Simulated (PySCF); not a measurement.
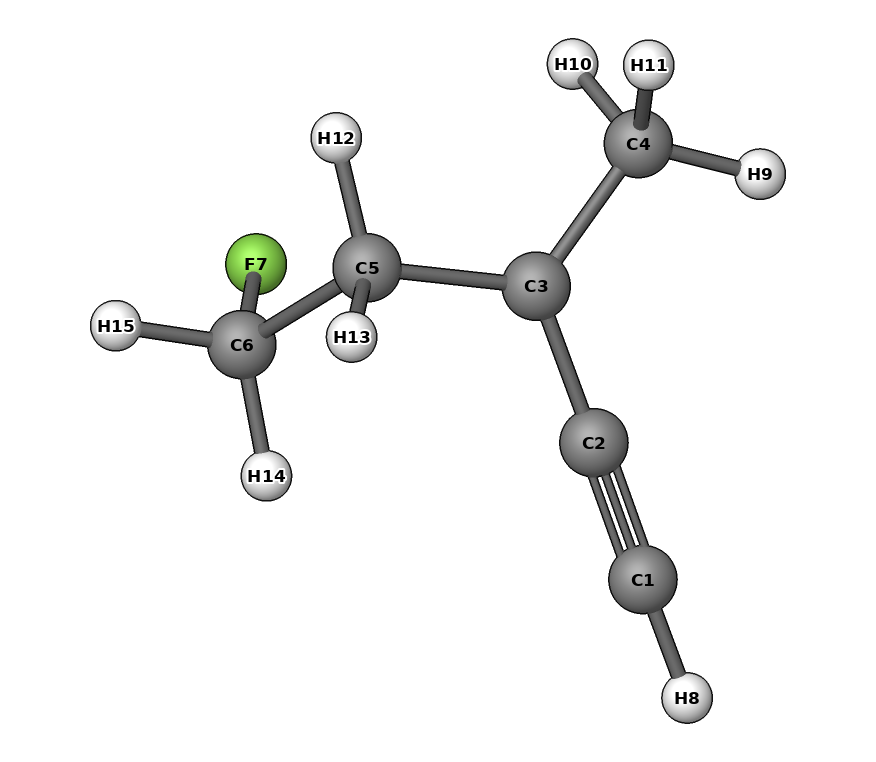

The questions are on isotropic NMR shieldings of the C atoms. Charge +1, singlet. Geometry: an image of a reaction path computed with GFN2-xTB, not a minimum. Properties computed with GIAO PBE0/pcSseg-1 NMR shielding, non-relativistic, gas phase (PySCF 2.14.0).

Which C atom is the most shielded (lowest chemical shift)?

Answer. C4 (130.6 ppm).

Which C atom is the least shielded (highest chemical shift)?

Answer. C3 (−109.0 ppm).

How wide is the range of C shifts?

Answer. 239.6 ppm.

Give the isotropic NMR shieldings of the C atoms atom by atom.

```csv
atom,σ (ppm)
C1,−33.8
C2,83.7
C3,−109.0
C4,130.6
C5,118.3
C6,88.9
```

The PBE0/pcSseg-1 NMR shielding run behind this (15 atoms in its input) took 13 s of wall time on one thread of Arm Neoverse V2, with a peak memory of 0.73 GiB. The host was shared with other jobs.
